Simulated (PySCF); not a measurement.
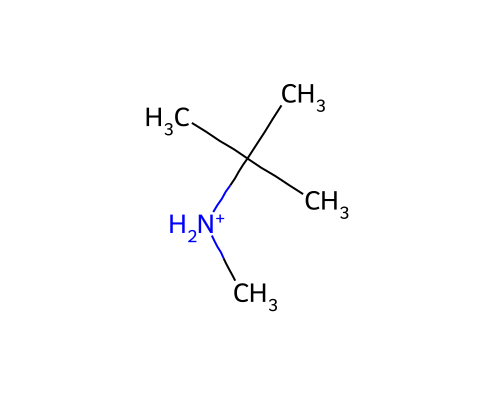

Source: calculation with PySCF.

2D structure. State: charge +1, singlet.

**Give its SMILES.**

C[NH2+]C(C)(C)C

**What is the molecular formula?**

C5H14N, charge +1.

The PBE0-D3(BJ)/def2-SVP geometry optimisation behind this (20 atoms in its input) needed 38 s of wall time on one thread (processor not recorded).
